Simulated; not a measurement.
# W3Au: a trial structure relaxed

Where does W3Au go from the start given, ReO3 type (Pm-3m, No. 221)?

Program: an electronic-structure code. Level of theory: DFT PBE, scalar-relativistic, plane waves, PAW. These are calculated values, not measurements.

## Step 1: The starting structure

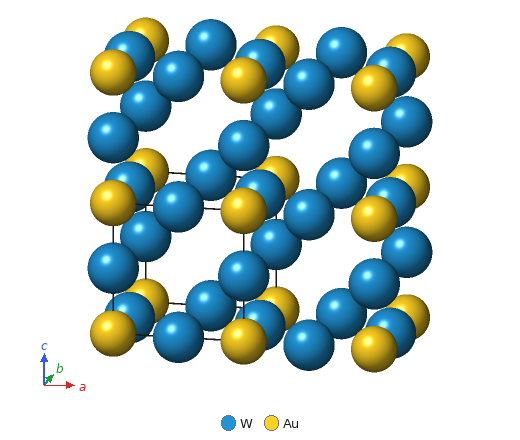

Start, viewed slightly off an axis; tungsten blue, gold amber. 2×1×2 cells are drawn. Atoms on the faces are drawn again on the opposite ones.

As a file:

```cif
data_structure
_symmetry_space_group_name_H-M 'Pm-3m'
_symmetry_Int_Tables_number 221
_cell_length_a 4.3786
_cell_length_b 4.3786
_cell_length_c 4.3786
_cell_angle_alpha 90.000
_cell_angle_beta 90.000
_cell_angle_gamma 90.000
_cell_volume 83.95
loop_
_atom_site_label
_atom_site_type_symbol
_atom_site_symmetry_multiplicity
_atom_site_Wyckoff_symbol
_atom_site_fract_x
_atom_site_fract_y
_atom_site_fract_z
_atom_site_occupancy
W1 W 3 d 0.50000 0.00000 0.00000 1
Au1 Au 1 a 0.00000 0.00000 0.00000 1
```

This is candidate A: ReO3 type (Pm-3m, No. 221).

## Step 2: Probe: one point at the start (candidate A)

Input file input.yaml:

```yaml
crystal:
  lattice:
    - [4.3786482456, 0.0, 0.0]
    - [0.0, 4.3786482456, 0.0]
    - [0.0, 0.0, 4.3786482456]
  atoms:
    - { symbol: W, position: [0.5, 0.0, 0.0] }
    - { symbol: W, position: [0.0, 0.5, 0.0] }
    - { symbol: W, position: [0.0, 0.0, 0.5] }
    - { symbol: Au, position: [0.0, 0.0, 0.0] }
basis:
  ecutwfc: 420
kpoints:
  mp_grid: { grid: [4, 4, 4] }
hamiltonian:
  xc: pbe
scf:
  occupations: { method: gaussian, width: 0.1 }
  lower_state_search: "off"
output:
  forces: true
  stress: true
  eigenvalues: true
```

Launch:

```sh
$ dft run input.yaml --threads 1 --pin off --max-ram 2560MiB --backend cpu --events-out ev --progress --plain --runs-dir out
```

Output, cut to the lines that bear on the results:

```text
Warning: RAYON_NUM_THREADS=1 ignored (pool sized by the plan → 1); use --threads N
[...]
Pseudopotentials: kind: paw
Pseudopotential: W, paw, valence charge 14, recommended cutoff 420 eV (normal), W.paw
Pseudopotential: Au, paw, valence charge 19, recommended cutoff 420 eV (normal), Au.paw
Functional definition: PBE
[...]
Crystal: 4 atoms, lattice volume = 83.950 Å³
Basis set: ecut = 420 eV, 1647 PW (Γ), exchange–correlation on 60×60×60 points (8 copies of the dense FFT grid, shifted against one another)
Bands: 37, of which v1, the nominal top of the filled ones, is band 31 counted from 1 (30 counted from 0)
Symmetry: 48 space group operations
Space group: Pm-3m (ITA 221), of the structure as read, at distance tolerance 4.4e-5 Å
[...]
SCF converged after 7 iterations
Free energy (F): -44282.574830 eV
[...]
E sigma→0 (E₀):  -44282.557886 eV
Entropy (-TS):   -0.033889 eV (-8.472 meV/atom)
Fermi energy:    16.439637 eV
[...]
--- Forces (eV/Å), atoms counted from 1 ---
  atom   1  W      0.00000000    -0.00000000     0.00000000
  atom   2  W      0.00000000    -0.00000000     0.00000000
  atom   3  W      0.00000000    -0.00000000     0.00000000
  atom   4  Au     0.00000000    -0.00000000     0.00000000
[...]
--- Stress (GPa, compression-positive) ---
       73.976765       0.000000       0.000000
        0.000000      73.976765       0.000000
        0.000000       0.000000      73.976765
  P = ⅓ Tr σ = 73.9768 GPa (739.768 kbar)
--- Band table (eV; the first three rows and the last of 10) ---
[...]
```

It took 1 s on 1 thread of Intel Xeon 6975P-C (Granite Rapids), shared host; peak memory 0.36 GiB.

The probe gives pressure 74.0 GPa, largest force 0.00 eV/Å, gap on this mesh none (metal). Stress or forces are large, so a loose relaxation on a coarse mesh comes first.

## Step 3: Coarse relaxation (candidate A)

Edit input.yaml of step 2 so:

```diff
@@ -23 +23,6 @@
   eigenvalues: true
+relax:
+  adjacent_minimum: "off"
+  f_tol: 0.04
+  max_steps: 70
+  cell: { stress_tol: 0.4 }
```

Launch:

```sh
$ dft run input.yaml --threads 1 --pin off --max-ram 2560MiB --backend cpu --events-out ev --progress --plain --runs-dir out
```

Output:

```text
Warning: RAYON_NUM_THREADS=1 ignored (pool sized by the plan → 1); use --threads N
Engine: dft, x86_64-unknown-linux-gnu
Pseudopotentials: kind: paw
Pseudopotential: W, paw, valence charge 14, recommended cutoff 420 eV (normal), W.paw
Pseudopotential: Au, paw, valence charge 19, recommended cutoff 420 eV (normal), Au.paw
Functional definition: PBE
  parameter kappa = 0.804
  parameter beta = 0.06672455060314922
  exchange = pbe_x(kappa = kappa, mu = beta*pi^2/3)
  correlation = pbe_c(beta = beta)
Crystal: 4 atoms, lattice volume = 83.950 Å³
Basis set: ecut = 420 eV, 1647 PW (Γ), exchange–correlation on 60×60×60 points (8 copies of the dense FFT grid, shifted against one another)
Bands: 37, of which v1, the nominal top of the filled ones, is band 31 counted from 1 (30 counted from 0)
Symmetry: 48 space group operations
Space group: Pm-3m (ITA 221), of the structure as read, at distance tolerance 4.4e-5 Å
k-points: 10 of 64
Non-local potential: W, projectors of the file, l = 0: 3, l = 1: 2, l = 2: 2, l = 3: 1
Non-local potential: Au, projectors of the file, l = 0: 3, l = 1: 2, l = 2: 2, l = 3: 1
PAW form: soft (Blöchl's): semilocal exchange-correlation on the pseudo side does not see the compensation charge
PAW one-centre angular grid: W, 590 points (default); XC on 64 Gauss nodes
PAW one-centre angular grid: Au, 590 points (default); XC on 64 Gauss nodes
Initial density: superposition of atomic densities (neutral atoms: chi_scale 0, normalization atom), corrected by the library's trained network
Initial wavefunctions: pseudopotential atomic-orbital guess
Functional: x = pbe(κ = 0.804, μ = 0.2195149727645171), c = pbe(β = 0.06672455060314922)
SCF iter   1: F=—  HF=-44282.603004 eV  |F-HF|=—  |Δ(HF+E_count)|=         —  Δρ=2.69e-2  dr2=2.40e-1  ethr=1.77e-3  ⟨swp⟩=6.8  Hψ=1474  notcnv=0
preconditioner: auto → LDOS  [metal: Δε(μ)=0.037 eV  Ē_g=6.643 eV  σ=0.100 eV  W_gap=0.21  n_scr=26 (ndim 8)  ℏωp=21.8 eV  f_vac=0.046  D(μ)=7.02/eV (n_scr^D=80)  β→1.0]
SCF iter   2: F=—  HF=-44282.580552 eV  |F-HF|=—  |Δ(HF+E_count)|=   2.25e-2  Δρ=4.68e-3  dr2=3.42e-2  ethr=3.93e-4  ⟨swp⟩=2.3  Hψ=605  notcnv=0  defer=10
SCF iter   3: F=—  HF=-44282.577195 eV  |F-HF|=—  |Δ(HF+E_count)|=   3.36e-3  Δρ=3.47e-3  dr2=9.60e-3  ethr=5.61e-5  ⟨swp⟩=2.1  Hψ=461  notcnv=0  defer=10
SCF iter   4: F=—  HF=-44282.575280 eV  |F-HF|=—  |Δ(HF+E_count)|=   1.92e-3  Δρ=1.03e-3  dr2=1.64e-3  ethr=1.57e-5  ⟨swp⟩=2.0  Hψ=490  notcnv=0  defer=10
SCF iter   5: F=—  HF=-44282.574958 eV  |F-HF|=—  |Δ(HF+E_count)|=   3.22e-4  Δρ=2.42e-4  dr2=4.77e-5  ethr=2.69e-6  ⟨swp⟩=2.0  Hψ=487  notcnv=0  defer=10
SCF iter   6: F=—  HF=-44282.574831 eV  |F-HF|=—  |Δ(HF+E_count)|=   1.27e-4  Δρ=6.28e-5  dr2=2.53e-6  ethr=7.82e-8  ⟨swp⟩=2.2  Hψ=661  notcnv=0  defer=10
SCF iter   7: F=-44282.574830 eV  HF=-44282.574830 eV  |F-HF|=1.32e-8  |Δ(HF+E_count)|=   7.33e-7  Δρ=9.10e-6  dr2=4.26e-8  ethr=1.64e-10  ⟨swp⟩=8.6  Hψ=1988  notcnv=0
SCF 1 converged in 7 iterations: F = -44282.574830 eV  dr2 = 4.26e-8
relax step   1: F+E_penalty+E_count = -44282.57483045 eV  Δ(F+E_penalty+E_count) = +0.000e0 eV  max|allowed force component| = 6.995e-29 eV/Å  Δτ_max = 0.0000 Å  P = +73.977 GPa  Ω = 83.950 Å³  (7 SCF iters, dr2 threshold 1.00e-7 eV, accepted)
Crystal: 4 atoms, lattice volume = 96.836 Å³
Basis set: ecut = 420 eV, 1863 PW (Γ), exchange–correlation on 60×60×60 points (8 copies of the dense FFT grid, shifted against one another)
Initial density: handed on by an earlier stage of this run
Initial wavefunctions: those handed on with the density
iter 1 solved again at ethr=8.92e-4 eV; its pass at ethr=3.10e-3 eV (dr2=5.44e-1 eV) is discarded
SCF iter   1: F=—  HF=-44286.710324 eV  |F-HF|=—  |Δ(HF+E_count)|=         —  Δρ=1.86e-2  dr2=5.51e-1  ethr=8.92e-4  ⟨swp⟩=1.0  Hψ=1898  notcnv=0
preconditioner: auto → LDOS  [metal: Δε(μ)=0.080 eV  Ē_g=5.893 eV  σ=0.100 eV  W_gap=0.40  n_scr=26 (ndim 8)  ℏωp=20.3 eV  f_vac=0.063  D(μ)=8.90/eV (n_scr^D=92)  β→1.0]
SCF iter   2: F=—  HF=-44286.624840 eV  |F-HF|=—  |Δ(HF+E_count)|=   8.55e-2  Δρ=1.17e-2  dr2=1.98e-1  ethr=8.92e-4  ⟨swp⟩=2.0  Hψ=471  notcnv=0
SCF iter   3: F=—  HF=-44286.597675 eV  |F-HF|=—  |Δ(HF+E_count)|=   2.72e-2  Δρ=4.77e-3  dr2=3.47e-2  ethr=3.25e-4  ⟨swp⟩=2.0  Hψ=607  notcnv=0  defer=1
SCF iter   4: F=—  HF=-44286.590506 eV  |F-HF|=—  |Δ(HF+E_count)|=   7.17e-3  Δρ=1.09e-3  dr2=1.25e-3  ethr=5.69e-5  ⟨swp⟩=2.0  Hψ=512  notcnv=0  defer=1
SCF iter   5: F=—  HF=-44286.590246 eV  |F-HF|=—  |Δ(HF+E_count)|=   2.60e-4  Δρ=1.73e-4  dr2=6.34e-5  ethr=2.06e-6  ⟨swp⟩=2.8  Hψ=676  notcnv=0  defer=1
SCF iter   6: F=—  HF=-44286.590300 eV  |F-HF|=—  |Δ(HF+E_count)|=   5.36e-5  Δρ=9.49e-5  dr2=6.36e-6  ethr=1.04e-7  ⟨swp⟩=2.1  Hψ=468  notcnv=0  defer=1
SCF iter   7: F=—  HF=-44286.590300 eV  |F-HF|=—  |Δ(HF+E_count)|=   1.72e-7  Δρ=2.44e-5  dr2=5.95e-7  ethr=1.04e-8  ⟨swp⟩=2.5  Hψ=683  notcnv=0  defer=1
SCF iter   8: F=-44286.590300 eV  HF=-44286.590300 eV  |F-HF|=1.19e-8  |Δ(HF+E_count)|=   4.26e-9  Δρ=3.92e-6  dr2=7.75e-9  ethr=6.56e-10  ⟨swp⟩=6.9  Hψ=1430  notcnv=0
SCF 2 converged in 8 iterations: F = -44286.590300 eV  dr2 = 7.75e-9
relax step   2: F+E_penalty+E_count = -44286.59029954 eV  Δ(F+E_penalty+E_count) = -4.015e0 eV  max|allowed force component| = 4.536e-30 eV/Å  Δτ_max = 0.0000 Å  P = +30.737 GPa  Ω = 96.836 Å³  energy of the carried Pulay correction = -5.798e-3 eV  (8 SCF iters, dr2 threshold 4.00e-7 eV, accepted)
Crystal: 4 atoms, lattice volume = 108.651 Å³
Basis set: ecut = 420 eV, 2103 PW (Γ), exchange–correlation on 60×60×60 points (8 copies of the dense FFT grid, shifted against one another)
iter 1 solved again at ethr=7.13e-4 eV; its pass at ethr=3.10e-3 eV (dr2=4.35e-1 eV) is discarded
SCF iter   1: F=—  HF=-44288.074914 eV  |F-HF|=—  |Δ(HF+E_count)|=         —  Δρ=1.50e-2  dr2=4.37e-1  ethr=7.13e-4  ⟨swp⟩=1.0  Hψ=1964  notcnv=0
preconditioner: auto → LDOS  [metal: Δε(μ)=0.030 eV  Ē_g=5.240 eV  σ=0.100 eV  W_gap=0.17  n_scr=26 (ndim 8)  ℏωp=19.2 eV  f_vac=0.074  D(μ)=10.29/eV (n_scr^D=122)  β→1.0]
SCF iter   2: F=—  HF=-44288.015038 eV  |F-HF|=—  |Δ(HF+E_count)|=   5.99e-2  Δρ=1.02e-2  dr2=1.82e-1  ethr=7.13e-4  ⟨swp⟩=1.0  Hψ=370  notcnv=0
SCF iter   3: F=—  HF=-44287.990460 eV  |F-HF|=—  |Δ(HF+E_count)|=   2.46e-2  Δρ=3.45e-3  dr2=1.99e-2  ethr=2.99e-4  ⟨swp⟩=2.0  Hψ=542  notcnv=0
SCF iter   4: F=—  HF=-44287.986770 eV  |F-HF|=—  |Δ(HF+E_count)|=   3.69e-3  Δρ=8.42e-4  dr2=6.77e-4  ethr=3.25e-5  ⟨swp⟩=2.0  Hψ=513  notcnv=0
SCF iter   5: F=—  HF=-44287.986652 eV  |F-HF|=—  |Δ(HF+E_count)|=   1.18e-4  Δρ=1.14e-4  dr2=2.05e-5  ethr=1.11e-6  ⟨swp⟩=2.7  Hψ=717  notcnv=0
SCF iter   6: F=—  HF=-44287.987063 eV  |F-HF|=—  |Δ(HF+E_count)|=   4.11e-4  Δρ=5.16e-5  dr2=2.20e-6  ethr=3.36e-8  ⟨swp⟩=2.0  Hψ=489  notcnv=0
SCF iter   7: F=-44287.987063 eV  HF=-44287.987063 eV  |F-HF|=9.85e-8  |Δ(HF+E_count)|=   2.70e-7  Δρ=1.49e-5  dr2=2.37e-7  ethr=6.56e-10  ⟨swp⟩=7.6  Hψ=1541  notcnv=0
SCF 3 converged in 7 iterations: F = -44287.987063 eV  dr2 = 2.37e-7
relax step   3: F+E_penalty+E_count = -44287.98706334 eV  Δ(F+E_penalty+E_count) = -1.397e0 eV  max|allowed force component| = 1.818e-29 eV/Å  Δτ_max = 0.0000 Å  P = +9.262 GPa  Ω = 108.651 Å³  energy of the carried Pulay correction = -1.044e-2 eV  (7 SCF iters, dr2 threshold 4.00e-7 eV, accepted)
[... 11 lines left out ...]
relax step   4: F+E_penalty+E_count = -44288.19176100 eV  Δ(F+E_penalty+E_count) = -2.047e-1 eV  max|allowed force component| = 3.681e-30 eV/Å  Δτ_max = 0.0000 Å  P = +2.053 GPa  Ω = 114.678 Å³  energy of the carried Pulay correction = -1.260e-2 eV  (6 SCF iters, dr2 threshold 4.00e-7 eV, accepted)
[... 10 lines left out ...]
relax step   5: F+E_penalty+E_count = -44288.20395236 eV  Δ(F+E_penalty+E_count) = -1.219e-2 eV  max|allowed force component| = 1.520e-29 eV/Å  Δτ_max = 0.0000 Å  P = -0.043 GPa  Ω = 116.768 Å³  energy of the carried Pulay correction = -1.332e-2 eV  (5 SCF iters, dr2 threshold 4.00e-7 eV, accepted)
[... 13 lines left out ...]
relax step   6: F+E_penalty+E_count = -44288.23750694 eV  Δ(F+E_penalty+E_count) = -3.355e-2 eV  max|allowed force component| = 1.124e-29 eV/Å  Δτ_max = 0.0000 Å  P = +0.455 GPa  Ω = 116.768 Å³  stress off target by 4.55e-1 GPa  SCF on the basis re-selected at this cell (its energy is not comparable with the rows above)  (8 SCF iters)
[... 10 lines left out ...]
relax step   7: F+E_penalty+E_count = -44288.23811552 eV  Δ(F+E_penalty+E_count) = -6.086e-4 eV  max|allowed force component| = 1.275e-29 eV/Å  Δτ_max = 0.0000 Å  P = +0.033 GPa  Ω = 117.242 Å³  energy of the carried Pulay correction = -1.107e-4 eV  (5 SCF iters, dr2 threshold 4.00e-7 eV, accepted)
iter 1 solved again at ethr=1.87e-7 eV; its pass at ethr=3.10e-3 eV (dr2=1.14e-4 eV) is discarded
SCF iter   1: F=—  HF=-44288.238272 eV  |F-HF|=—  |Δ(HF+E_count)|=         —  Δρ=1.32e-5  dr2=5.15e-8  ethr=1.87e-7  ⟨swp⟩=3.8  Hψ=2405  notcnv=0
eigensolver tolerance schedule: the retry pair's looser diagonalisation over-reported the residual by 2215.50 of it (diagonalisation noise at 0.15 of the residual, at the tolerance the schedule requests for it); recorded, not acted on — ethr = c·dr2/N_el stays at c = 1.0e-1
preconditioner: auto → LDOS  [metal: Δε(μ)=0.060 eV  Ē_g=4.723 eV  σ=0.100 eV  W_gap=0.32  n_scr=26 (ndim 8)  ℏωp=18.5 eV  f_vac=0.085  D(μ)=11.48/eV (n_scr^D=146)  β→1.0]
SCF iter   2: F=—  HF=-44288.238271 eV  |F-HF|=—  |Δ(HF+E_count)|=   1.55e-6  Δρ=3.17e-6  dr2=2.01e-8  ethr=8.44e-11  ⟨swp⟩=3.3  Hψ=819  notcnv=0
SCF iter   3: F=—  HF=-44288.238271 eV  |F-HF|=—  |Δ(HF+E_count)|=   1.92e-9  Δρ=2.09e-6  dr2=6.64e-9  ethr=3.30e-11  ⟨swp⟩=1.7  Hψ=397  notcnv=0
SCF iter   4: F=-44288.238271 eV  HF=-44288.238271 eV  |F-HF|=1.99e-9  |Δ(HF+E_count)|=  6.55e-10  Δρ=1.06e-6  dr2=2.33e-9  ethr=4.20e-12  ⟨swp⟩=5.5  Hψ=1282  notcnv=0
SCF 8 converged in 4 iterations: F = -44288.238271 eV  dr2 = 2.33e-9
relax step   8: F+E_penalty+E_count = -44288.23827081 eV  Δ(F+E_penalty+E_count) = -1.553e-4 eV  max|allowed force component| = 5.568e-29 eV/Å  Δτ_max = 0.0000 Å  P = +0.032 GPa  Ω = 117.242 Å³  stress off target by 3.19e-2 GPa  SCF on the basis re-selected at this cell (its energy is not comparable with the rows above)  (4 SCF iters)
basis re-selected at this cell: Δ(F+E_penalty+E_count) = -1.553e-4 eV, ΔP = -0.001 GPa vs the last step (what re-selecting the basis moved, of the pressure what is left beyond the Pulay correction that the steps carried, after the strain that the cell walked since its last selection, with what the two solves' SCF thresholds leave and, on support functions, any second-order correction that the steps lacked; it is no measure of the basis error at this ecutwfc). This SCF's stress stands 3.19e-2 GPa from its target on what of the cell is left free (relax.cell.stress_tol is 4.00e-1 GPa) and its largest allowed force component is 5.57e-29 eV/Å (relax.f_tol is 4.00e-2 eV/Å): within both
SCF converged after 4 iterations
Free energy (F): -44288.238271 eV
Harris-Foulkes:  -44288.238271 eV  (|F-HF|=1.99e-9)
Internal energy: -44288.180855 eV  (E = F + TS)
E sigma→0 (E₀):  -44288.209563 eV
Entropy (-TS):   -0.057416 eV (-14.354 meV/atom)
Fermi energy:    10.504810 eV
--- Per-component energies (eV) ---
  E_band       = -1194.707854
  E_kinetic    = 1936.784534
  E_local      = -7899.341358  (includes V_loc(G=0)·N_el)
  E_nonlocal   = 76.765491
  E_hartree    = 3199.295937
  E_xc         = -1015.821408
  E_vxc        = -974.464725  (∫ρ·V_xc dr)
  E_paw        = -35391.956833  (= ΣΔE_a)
  E_vpaw       = -733.041822  (= ΣTr[D̂ρ^β])
  E_aug_tail   = 0.001167  (compensation charges beyond the density's cutoff)
  E_ewald      = -5193.908384
  E_smearing   = -0.057416  (= −TS)
  E_closure    = 0.000000  (closes the sum)
  Σ components = -44288.238271   (vs F -44288.238271, Δ=0.00e0)
--- Forces (eV/Å), atoms counted from 1 ---
  atom   1  W      0.00000000     0.00000000    -0.00000000
  atom   2  W     -0.00000000     0.00000000     0.00000000
  atom   3  W      0.00000000     0.00000000     0.00000000
  atom   4  Au     0.00000000     0.00000000     0.00000000
  max |Σ_I F_I| component: 8.02e-29 eV/Å
--- Stress (GPa, compression-positive) ---
        0.031929       0.000000       0.000000
        0.000000       0.031929       0.000000
        0.000000       0.000000       0.031929
  P = ⅓ Tr σ = 0.0319 GPa (0.319 kbar)
--- Band table (eV; the first three rows and the last of 10) ---
  k-point 0: bands = ["-97.9178", "-64.0442", "-64.0381", "-64.0381", "-49.3420", "-49.3420", "-49.3420", "-28.4038", "-28.4038", "-28.4038", "-28.1559", "-28.1559", "-28.1559", "-28.1523", "-28.1523", "-28.1523", "1.7223", "1.8557", "1.8557", "2.7142", "2.7142", "2.7142", "7.3085", "8.7398", "8.7398", "10.3841", "10.3841", "10.3841", "11.1859", "11.1859", "11.1859", "11.2696", "11.2696", "11.2696", "12.1925", "12.1925", "12.1925"]
  k-point 1: bands = ["-97.9177", "-64.0436", "-64.0393", "-64.0381", "-49.3420", "-49.3420", "-49.3371", "-28.4299", "-28.4016", "-28.4016", "-28.1611", "-28.1574", "-28.1574", "-28.1536", "-28.1536", "-28.1526", "1.8209", "1.8636", "2.6807", "2.7250", "2.9076", "2.9076", "7.5777", "8.4496", "9.1220", "9.6156", "9.6156", "9.9200", "10.4549", "10.4549", "10.4562", "11.0149", "11.4058", "11.4058", "11.7804", "11.8579", "12.1933"]
  k-point 2: bands = ["-97.9177", "-64.0422", "-64.0415", "-64.0381", "-49.3420", "-49.3420", "-49.3323", "-28.4568", "-28.3994", "-28.3994", "-28.1654", "-28.1599", "-28.1599", "-28.1541", "-28.1541", "-28.1528", "1.8641", "1.8714", "2.7359", "3.1271", "3.1271", "4.1763", "6.8867", "8.2516", "8.8443", "8.8443", "9.2665", "9.8156", "10.3499", "10.3499", "10.5258", "10.6352", "10.7404", "10.8876", "11.3770", "11.3770", "12.1941"]
  k-point 9: bands = ["-97.9176", "-64.0415", "-64.0415", "-64.0415", "-49.3323", "-49.3323", "-49.3323", "-28.5367", "-28.4163", "-28.4163", "-28.2021", "-28.2021", "-28.2021", "-28.1184", "-28.1184", "-28.1184", "3.5776", "3.5776", "3.5776", "3.7077", "3.7077", "5.8958", "6.2536", "6.2536", "6.2536", "8.7466", "9.5466", "9.5466", "9.5466", "9.9842", "9.9842", "9.9842", "11.4149", "11.4149", "12.0551", "12.0551", "12.0551"]
--- Relaxed structure (6 steps of the walk, 6 accepted, 2 SCFs on fresh bases) ---
  F+E_penalty+E_count = -44288.23827081 eV   max|allowed force component| = 5.568e-29 eV/Å   (the final SCF, on the basis selected at the relaxed cell)
  cell:  # Å, volume = 117.2419 Å³
    - [4.894342003612752, -1.6113425788943743e-32, 4.750627196155181e-33]
    - [-1.6113425788943743e-32, 4.894342003612752, 1.2839532962581572e-34]
    - [-3.466673899897024e-33, 1.2839532962581572e-34, 4.894342003612752]
  atoms:
    - { symbol: W, position: [0.49999999999999994, 1.5704942637503997e-37, 5.7271585686769e-38] }
    - { symbol: W, position: [-2.326374403664247e-47, 0.49999999999999994, 6.663202422259844e-48] }
    - { symbol: W, position: [-2.004505498852601e-37, 3.002283905735311e-37, 0.49999999999999994] }
    - { symbol: Au, position: [-7.445306139444191e-37, -1.2975593620981387e-38, -5.727158566008088e-38] }
```

Wall time 9.8 s (1 thread of Intel Xeon 6975P-C (Granite Rapids), shared host); peak memory 0.41 GiB.

Relaxation path:

| step | E - E(step 1) (eV/cell) | largest force component (eV/Å) | pressure (GPa) | volume (Å³) |
| --- | --- | --- | --- | --- |
| 1 | 0.0000 | 0.0000 | 73.98 | 83.95 |
| 2 | -4.0155 | 0.0000 | 30.74 | 96.84 |
| 3 | -5.4122 | 0.0000 | 9.26 | 108.65 |
| 4 | -5.6169 | 0.0000 | 2.05 | 114.68 |
| 5 | -5.6291 | 0.0000 | -0.04 | 116.77 |
| 6 | -5.6627 | 0.0000 | 0.46 | 116.77 |
| 7 | -5.6633 | 0.0000 | 0.03 | 117.24 |
| 8 | -5.6634 | 0.0000 | 0.03 | 117.24 |

Step 1 is the start. Steps 6, 8 each repeat the geometry before them on a plane-wave basis chosen anew, so the energy can jump there without any move.

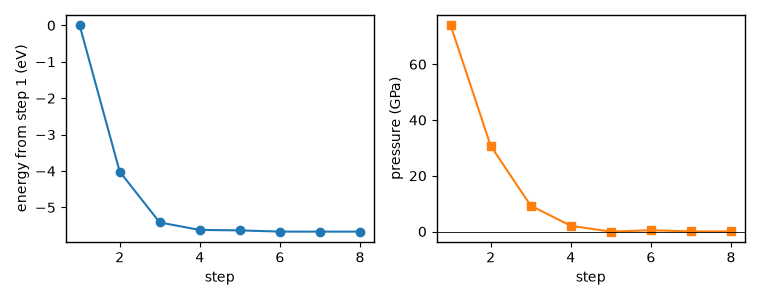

Energy and pressure along the relaxation.

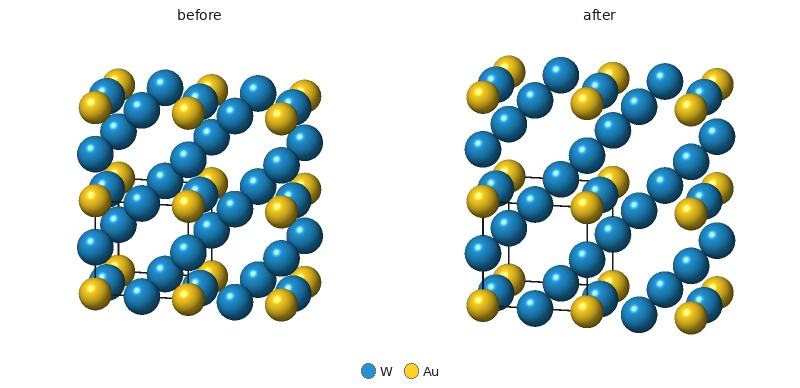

Before and after, at one scale.

|  | before | after | change |
| --- | --- | --- | --- |
| a (Å) | 4.379 | 4.894 | +11.8 % |
| b (Å) | 4.379 | 4.894 | +11.8 % |
| c (Å) | 4.379 | 4.894 | +11.8 % |
| volume (Å³/atom) | 20.99 | 29.31 | +39.7 % |
| shortest distance (Å) | 2.189 | 2.447 | +11.8 % |
| space group (0.01 Å) | Pm-3m | Pm-3m | same |

The run keeps the 48 symmetry operations of the start, so it could not have lowered the symmetry.

[end of part 1 of 3]
